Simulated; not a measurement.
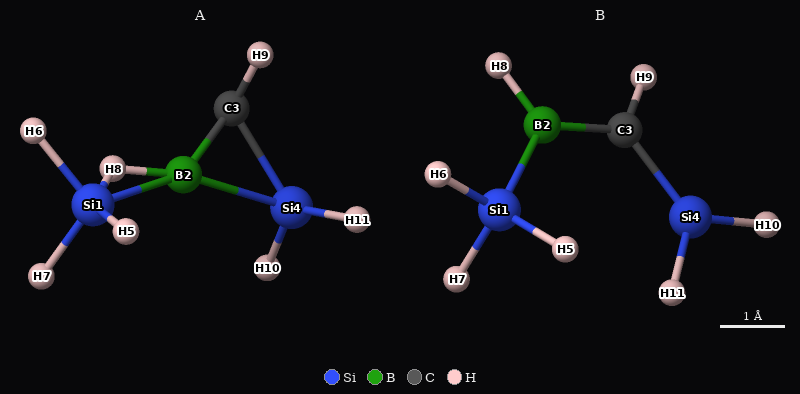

Two geometries of CH7BSi2, drawn at one scale. One is the start of a relaxation, the other its converged end. Style: ball-and-stick. Shown at a tilt.

Level of theory: UKS r2SCAN/STO-3G. Settings: collinear spin; force threshold 0.02 eV/Å; at most 50 steps.

Question: Which of the two is the end point?

Answer: Structure B is the relaxed one. The run was meant to prepare an end point of a later path (hydrogen shift) calculation, from a guessed geometry; whether the relaxed structure still is that end point isn't judged here. Over 22 accepted moves (23 points after the start) the energy falls by 12.062 eV. Largest force component: 23 eV/Å at the start, 0.015 eV/Å at the end. The line search rejected the trial step at point 18 of the run, counted from 0. The largest moves after the best rigid fit, 1.77 Å, are those of H10 and H11. Largest moves by element: H 1.77 Å, B 1.01 Å, C 0.38 Å, Si 0.37 Å. Among the contacts that change: Si1–H8 1.004 → 2.709 Å, B2–Si4 2.079 → 2.837 Å, C3–Si4 1.828 → 1.713 Å, Si1–B2 1.876 → 1.969 Å. Bonds break: Si1–H8 (1.00 → 2.71 Å). Among the angles between lasting bonds that change: Si1–B2–H8 27.8° → 116.7°, B2–C3–Si4 75.2° → 124.0°, Si1–B2–C3 151.4° → 126.0°. Cost: 2.5 min on 1 thread of Arm Neoverse V1, with other jobs on the host, peak memory 0.2 GiB.

Limits of the set-up: STO-3G is a minimal basis, so the numbers are rough.
